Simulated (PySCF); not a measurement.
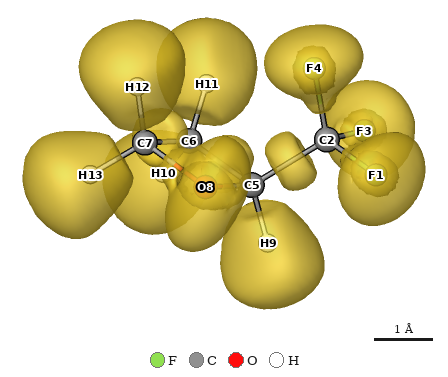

The picture shows: C4H5F3O. Isosurface of the ELF at 0.75 (yellow), seen from one side. Only the valence region is drawn (cores and ρ < 0.01 e/Å³ removed).

Geometry: GFN2-xTB.

All numbers below come from PBE0/pcSseg-1, SCF density, gas phase, non-relativistic (PySCF).

Input

```
{"job": {"kind": "nmr", "xc": "PBE0", "basis": "pcSseg-1"}, "charge": 0, "multiplicity": 1}
F      2.470874    -0.013555     1.068540
C      1.606947    -0.224044     0.073009
F      2.018505    -1.333115    -0.569607
F      1.740569     0.788236    -0.789819
C      0.167686    -0.392594     0.561644
C     -0.872881    -0.424054    -0.562772
C     -1.344405     0.906066     0.036690
O     -0.365946     0.812404     1.084008
H      0.157846    -1.214235     1.287359
H     -1.583235    -1.242068    -0.495077
H     -0.464000    -0.366181    -1.567891
H     -1.178736     1.787612    -0.585932
H     -2.357611     0.916016     0.442119
```

Run with:

```sh
OMP_NUM_THREADS=1 python probes_run.py task.json out
```

**What do the ELF domains correspond to?**

At this value the surface marks out three regions between bonded C–C atoms (shared pairs), five regions around hydrogen nuclei, three regions on F in which the atom's valence shell and bonds are merged and one region on O in which the atom's valence shell and bonds are merged. Along the contacts the grid gives the following. C–F (1.33 Å): the ELF peaks at about 0.85 between the atoms: a shared but strongly polarised pair. C–O (1.42 Å): the ELF peaks at about 0.90 between the atoms; a polar covalent bond.

The PBE0/pcSseg-1 NMR shielding run behind this (13 atoms in its input) needed 39 s of wall time on one thread of Arm Neoverse N1, with a peak memory of 0.69 GiB. The host was shared with other jobs.
